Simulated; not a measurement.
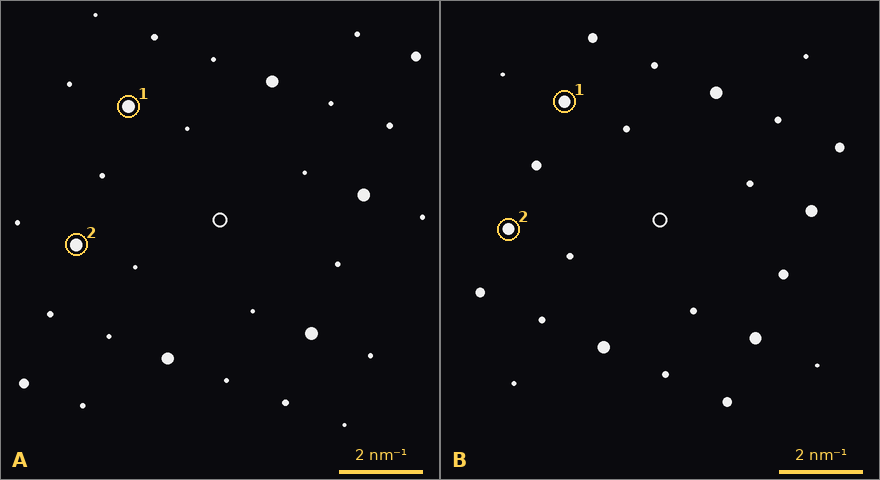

Kinematic electron diffraction patterns (120 kV, B = 0.5 Å², same scale) along [001] of the run's own cell, for the start and the end of one relaxation of BPb2 with DFT PBE, scalar-relativistic, plane waves, PAW. k mesh 6×6×10. The start is a generated model structure, and the relaxation ends in the nearest stationary point of its symmetry, not necessarily the ground state. Spot 1 is -1 -2 0 and spot 2 is 1 -2 0 in both.

Start structure:

```
CELL_PARAMETERS angstrom
5.91567 0.00000 0.00000
0.00000 6.09579 0.00000
0.00000 0.00000 3.98170
ATOMIC_POSITIONS crystal
B 0.50000 0.50000 0.50000
B 0.00000 0.00000 0.00000
Pb 0.22500 0.82500 0.50000
Pb 0.72500 0.67500 0.00000
Pb 0.77500 0.17500 0.50000
Pb 0.27500 0.32500 0.00000
```

Q: Which pattern belongs to the start structure, and which to the relaxed one?

A: B is the start: its cell gives d(1) = 2.709 Å, d(2) = 2.709 Å and an angle of 54.5°. A is the relaxed structure, with d(1) = 2.822 Å (+4.2 %), d(2) = 2.822 Å (+4.2 %) and 60.9°.

Q: Name reflections whose intensity changes strongly on relaxation.

A: 0 2 0 goes from 34 to 1.7 % of the strongest spot; 2 -1 0 goes from 9.1 to 1 % of the strongest spot.

Q: Summarise the relaxation behind the change.

A: The volume changed by -1.1 % to 23.68 Å³ an atom; with the mean shift removed, the atoms moved by up to 0.29 Å relative to the cell; the space group stayed Pnnm (No. 58); the free energy fell by 39 meV an atom. Relaxed cell: a = 5.564 Å, b = 6.548 Å, c = 3.899 Å, α = 90.00°, β = 90.00°, γ = 90.00°.

The PBE cell relaxation behind this (6 atoms in its input) took 5.5 min on one thread of Arm Neoverse V1, with a peak memory of 0.64 GiB. Command: `dft run input.yaml --threads 1 --pin off --max-ram 2560MiB --backend cpu --events-out ev --progress --plain --runs-dir out`. The host was shared, so the time is rough. The program was a development build.
